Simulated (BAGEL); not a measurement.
# AlNH2BrF (SMILES [NH2][Al]([F])[Br]) at HF/3-21G (density fitting with qzvpp-jkfit)

What is the vertical ionisation energy of AlNH2BrF at HF/3-21G (density fitting with qzvpp-jkfit)? 

The calculation is run with BAGEL 1.2.2.

4 further runs of the same task are left out: 1 for a known fault of the program, 2 that didn't finish, 1 set aside as unsound or not needed.

**1. Starting point**

AlNH2BrF: 6 atoms, total charge 0, spin state singlet. As SMILES, `[NH2][Al]([F])[Br]`. The coordinates come from a PBE0-D4/def2-TZVP relaxation.

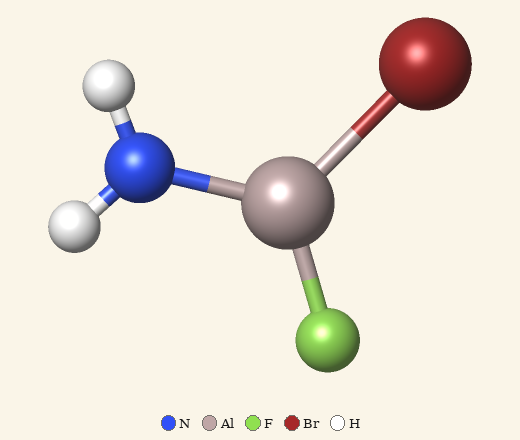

Viewed from a chosen angle; nitrogen blue, aluminium light grey, fluorine green, bromine red, hydrogen white.

**2. A single-point energy at HF/3-21G (density fitting with qzvpp-jkfit)**

Input file job.json:

```json
{ "bagel": [

{
  "title": "molecule",
  "basis": "3-21g",
  "df_basis": "qzvpp-jkfit",
  "angstrom": "true",
  "geometry": [
    { "atom": "N", "xyz": [      -0.195100,       0.984200,      -0.037900 ] },
    { "atom": "Al", "xyz": [       0.246400,      -0.698500,       0.114600 ] },
    { "atom": "F", "xyz": [       1.391900,      -1.144200,       1.202600 ] },
    { "atom": "Br", "xyz": [      -0.721900,      -2.269800,      -1.148600 ] },
    { "atom": "H", "xyz": [       0.207100,       1.731300,       0.503600 ] },
    { "atom": "H", "xyz": [      -0.886400,       1.333000,      -0.680400 ] }
  ]
},

{
  "title": "hf"
},

{
  "title": "print",
  "file": "orbitals.molden",
  "orbitals": "true"
}

]}
```

Run with:

```bash
$ BAGEL_NUM_THREADS=1 BAGEL job.json > job.out
```

The program printed:

```text
* using 1 threads per process

  ===============================================================
  ===============================================================

  *** Geometry ***

  { "atom" : "N", "xyz" : [     -0.368686,      1.859868,     -0.071621 ] },
  { "atom" : "Al", "xyz" : [      0.465629,     -1.319974,      0.216563 ] },
  { "atom" : "F", "xyz" : [      2.630310,     -2.162225,      2.272585 ] },
  { "atom" : "Br", "xyz" : [     -1.364193,     -4.289300,     -2.170539 ] },
  { "atom" : "H", "xyz" : [      0.391362,      3.271683,      0.951666 ] },
  { "atom" : "H", "xyz" : [     -1.675053,      2.519005,     -1.285770 ] },

  Number of auxiliary basis functions:      584

  Since a DF basis is specified, we compute 2- and 3-index integrals:
    o Being stored without compression. Storage requirement is 0.015 GB

  Number of basis functions:       57
  Number of electrons      :       66

    * METHOD: MOLECULE                             0.32

  *** RHF ***

  === Nuclear Repulsion ===
   296.5423550120

      * DIIS with orbital gradients will be used.

  === RHF iteration (3-21g) ===
      0      -2954.86503986          0.02694688           0.10
      1      -2954.99252045          0.01476163           0.07
      2      -2955.03934881          0.00083956           0.06
      3      -2955.03974489          0.00018452           0.07
      4      -2955.03976642          0.00007513           0.08
      5      -2955.03976929          0.00002328           0.08
      6      -2955.03976973          0.00000875           0.08
      7      -2955.03976978          0.00000166           0.07
      8      -2955.03976978          0.00000063           0.07
      9      -2955.03976978          0.00000021           0.07
     10      -2955.03976978          0.00000005           0.06
     11      -2955.03976978          0.00000002           0.06
     12      -2955.03976978          0.00000001           0.06
    * SCF iteration converged.

    * Permanent dipole moment:
           (    0.241262,    -1.218610,     0.031043) a.u.

    * METHOD: HF                                   1.15

    * METHOD: PRINT                                0.00

  ===============================================================
```

Run time: 2.5 s. Hardware: 1 thread of Intel Xeon 6975P-C (Granite Rapids), shared host; peak memory 0.11 GiB.

**3. The doublet cation at the same level**

Input file calc.json:

```json
{ "bagel" : [

{
  "title" : "molecule",
  "basis" : "3-21g",
  "df_basis" : "qzvpp-jkfit",
  "angstrom" : "true",
  "geometry" : [
    { "atom" : "N", "xyz" : [      -0.195100,       0.984200,      -0.037900 ] },
    { "atom" : "Al", "xyz" : [       0.246400,      -0.698500,       0.114600 ] },
    { "atom" : "F", "xyz" : [       1.391900,      -1.144200,       1.202600 ] },
    { "atom" : "Br", "xyz" : [      -0.721900,      -2.269800,      -1.148600 ] },
    { "atom" : "H", "xyz" : [       0.207100,       1.731300,       0.503600 ] },
    { "atom" : "H", "xyz" : [      -0.886400,       1.333000,      -0.680400 ] }
  ]
},

{ "title" : "uhf", "charge" : 1, "nopen" : 1 },

{ "title" : "print", "file" : "orbitals.molden", "orbitals" : "true" }

]}
```

Run with:

```bash
$ BAGEL_NUM_THREADS=1 BAGEL calc.json > calc.out
```

The program printed:

```text
* using 1 threads per process

  ===============================================================
  ===============================================================

  *** Geometry ***

  { "atom" : "N", "xyz" : [     -0.368686,      1.859868,     -0.071621 ] },
  { "atom" : "Al", "xyz" : [      0.465629,     -1.319974,      0.216563 ] },
  { "atom" : "F", "xyz" : [      2.630310,     -2.162225,      2.272585 ] },
  { "atom" : "Br", "xyz" : [     -1.364193,     -4.289300,     -2.170539 ] },
  { "atom" : "H", "xyz" : [      0.391362,      3.271683,      0.951666 ] },
  { "atom" : "H", "xyz" : [     -1.675053,      2.519005,     -1.285770 ] },

  Number of auxiliary basis functions:      584

  Since a DF basis is specified, we compute 2- and 3-index integrals:
    o Being stored without compression. Storage requirement is 0.015 GB

  Number of basis functions:       57
  Number of electrons      :       66

    * METHOD: MOLECULE                             0.24

  *** Open-shell HF ***

  === Nuclear Repulsion ===
   296.5423550120

      * DIIS with orbital gradients will be used.

  === UHF iteration (3-21g) ===
      0      -2954.54375993          0.04116940           0.13
      1      -2954.65621284          0.02559002           0.12
      2      -2954.68867757          0.01516380           0.12
      3      -2954.70402921          0.00185231           0.11
      4      -2954.70706738          0.00078173           0.16
      5      -2954.70779242          0.00026673           0.13
      6      -2954.70789926          0.00008006           0.14
      7      -2954.70791184          0.00002450           0.14
      8      -2954.70791456          0.00001108           0.11
      9      -2954.70791539          0.00000305           0.11
     10      -2954.70791570          0.00000144           0.12
     11      -2954.70791580          0.00000075           0.11
     12      -2954.70791583          0.00000037           0.17
     13      -2954.70791584          0.00000018           0.12
     14      -2954.70791584          0.00000006           0.12
     15      -2954.70791584          0.00000002           0.12
     16      -2954.70791584          0.00000001           0.12
    * SCF iteration converged.

    * S^2 (UHF) is 0.7570

    * Permanent dipole moment:
           (    0.314824,    -4.557406,    -0.483300) a.u.

    * METHOD: UHF                                  2.34

    * METHOD: PRINT                                0.00

  ===============================================================
```

It took 3.9 s on 1 thread of Intel Xeon 6975P-C (Granite Rapids), shared host; peak memory 0.11 GiB.

**4. Summary of results**

Level: HF/3-21G (density fitting with qzvpp-jkfit).

```
                                          quantity           value
                    singlet AlNH2BrF: total energy  -2955.03977 Eh
                   singlet AlNH2BrF: dipole moment          3.16 D
                     singlet AlNH2BrF: HOMO energy       -11.12 eV
                     singlet AlNH2BrF: LUMO energy         2.83 eV
                   singlet AlNH2BrF: HOMO–LUMO gap        13.94 eV
                      doublet cation: total energy  -2954.70792 Eh
                              doublet cation: ⟨S²⟩           0.757
vertical ionisation energy (to the doublet cation)        9.030 eV
```

**Reading.** Removing an electron at fixed nuclei costs 9.03 eV (871 kJ/mol). The negative HOMO energy of the first species, 11.12 eV, lies 2.08 eV above that difference.
